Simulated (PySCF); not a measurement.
C8H10

```xyz
18

C    -3.0680   -1.1685   -0.9440
C    -2.3752   -0.4074   -0.3324
C    -1.4863    0.4712    0.3861
C    -0.4374   -0.2377    1.2706
C     0.7006    0.4761    0.5090
C     1.6978   -0.4234   -0.1326
C     3.0074   -0.2743   -0.0562
C    -0.3445    1.0832   -0.4550
H    -3.6939   -1.8223   -1.4739
H    -2.0708    1.2191    0.9270
H    -0.4310   -1.3184    1.1400
H    -0.4986   -0.0100    2.3324
H     1.2063    1.2323    1.1117
H     1.2739   -1.2424   -0.7006
H     3.6883   -0.9491   -0.5468
H     3.4560    0.5324    0.5009
H    -0.3450    2.1696   -0.5113
H    -0.2884    0.6758   -1.4631
```

Geometry: GFN2-xTB.

Theory: PBE0/def2-SVPD, SCF density, gas phase (PySCF).

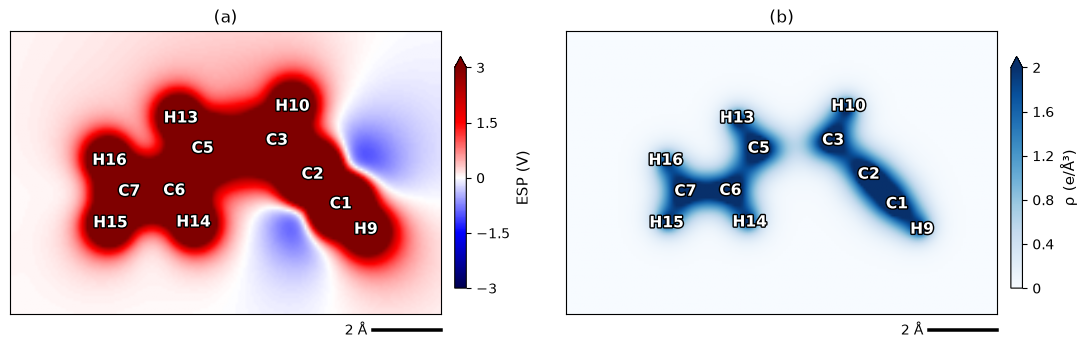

Figure 1. (a) electrostatic potential; (b) electron density on the plane of atoms C2, C3 and H10.

Interpret the plot.

Atoms in the plane: C and H. C–C (1.20 Å): ρ is about 2.7 e/Å³ halfway. C–H (1.05 Å): ρ is about 2.1 e/Å³ halfway. C–C (1.32 Å): ρ is about 2.3 e/Å³ halfway. Outside the dense part of the molecule the potential is most negative (−1.0 V) near C1.

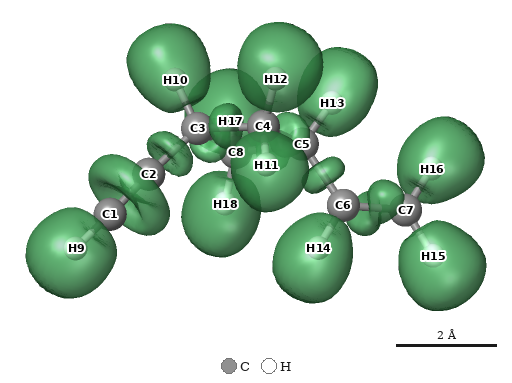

Figure 2. Isosurface of the ELF at 0.8 (green), seen at a tilt. Only the valence region is drawn (cores and ρ < 0.01 e/Å³ removed).

Where are the electrons localised?

The ELF exceeds this value in eight regions between bonded C–C atoms (shared pairs) and ten regions around hydrogen nuclei.


C–C (1.20 Å): the ELF peaks at about 0.80 between the atoms (a multiple bond). C–H (1.05 Å): the ELF climbs to about 1 towards the hydrogen, as it does in any bond to H (an ordinary covalent bond to hydrogen).

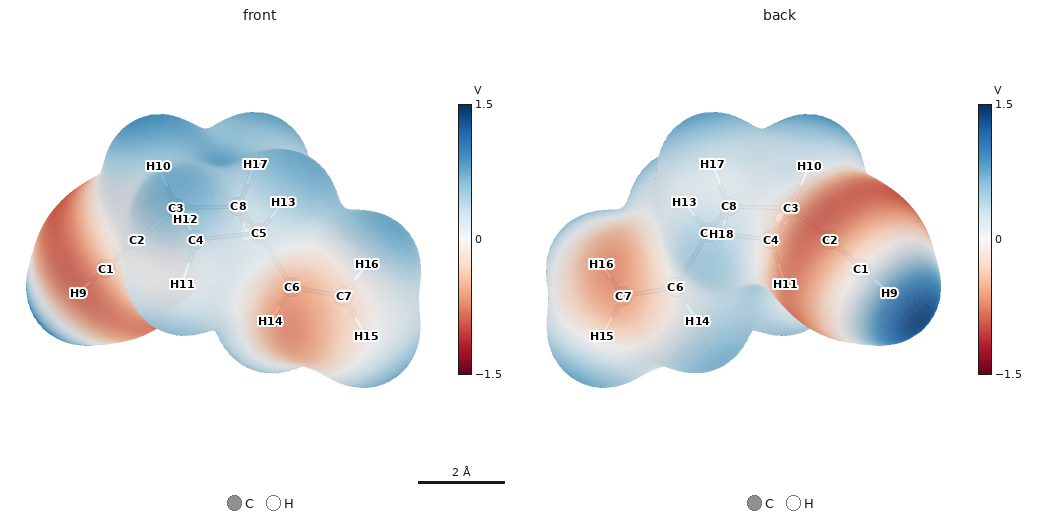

Figure 3. The electrostatic potential painted on the density surface at 0.002 e/bohr³, seen from the front and from behind; the colour scale runs from red (negative) to blue (positive).

Which sites attract a positive test charge, and which a negative one?

A positive charge is drawn to the negative regions and a negative charge to the positive ones. The most negative region (about −0.9 V) lies over C1 and C2, the most positive (about +1.4 V) over H9.

What dipole moment does the calculation give?

Its dipole moment is 0.79 D.

The TDDFT PBE0/def2-SVPD run behind this (18 atoms in its input) took 52 s of wall time on one thread of Arm Neoverse V1, with a peak memory of 0.96 GiB. The host was shared with other jobs, which can slow a run.
